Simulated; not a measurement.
# States layer by layer in puckered GeSe bilayer

The density of states of puckered GeSe bilayer, projected onto the atoms of each layer (PBE-D3(BJ), 34 × 36 k-points in the plane). Symbols along the top name the layers, the dashed line is the valence edge. The brightest or darkest 1 % of values share one colour.

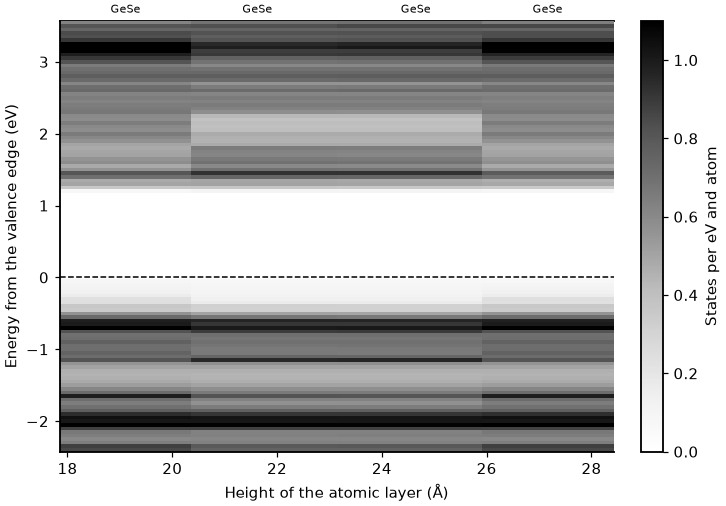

On this mesh of k-points the gap is 1.16 eV, and no layer has states in it. The sheet is a model: the run doesn't tell whether it can be made.

Values given without a source come from calculations.

The run (SCF, bands and DOS, PBE-D3(BJ), GeSe, 8 atoms, k-mesh 34×36×1, cutoff 420 eV) took 5.6 min on 8 threads of Intel Xeon at 2.60GHz (Ice Lake), shared host.
